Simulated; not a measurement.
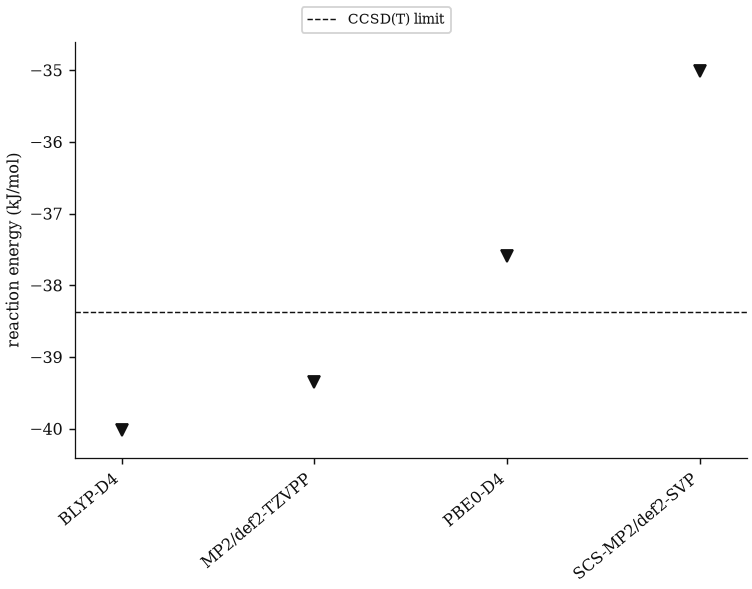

Electronic reaction energy of CH₆BClSi (C[SiH2]BCl) + GaH₂Cl ([Cl][GaH2]) → CH₆ClGaSi (C[SiH2][GaH][Cl]) + BH₂Cl (BCl) (SMILES in brackets) at several levels (functionals in def2-TZVPP unless a basis is named), isolated molecules at PBE0-D4 triple-zeta geometries, minima by their frequencies, no zero-point or thermal terms. The line is frozen-core CCSD(T) at the basis limit (MP2 extrapolated from triple and quadruple zeta, plus CCSD(T) less MP2 in a smaller set). The distance of MP2/def2-TZVPP and SCS-MP2/def2-SVP to the limit includes basis error.

> What do zero-point energy and temperature add?

Zero-point change 3.8 kJ/mol; at 298.15 K and 1 bar the CCSD(T) limit plus thermal terms gives an enthalpy of reaction of −33.3 and a free energy of −35.1 kJ/mol (harmonic PBE0-D4 modes, ideal gas).

> Give the values.

| level | kJ/mol | less CCSD(T) limit |
| --- | --- | --- |
| BLYP-D4 | −40.0 | −1.6 |
| MP2/def2-TZVPP | −39.3 | −1.0 |
| PBE0-D4 | −37.6 | 0.8 |
| SCS-MP2/def2-SVP | −35.0 | 3.4 |
| CCSD(T) limit | −38.4 | 0.0 |

Note: no scalar relativity up to krypton; outer-core shells are correlated without core-valence functions, which makes the correlated values less sure; one conformer of each flexible molecule.
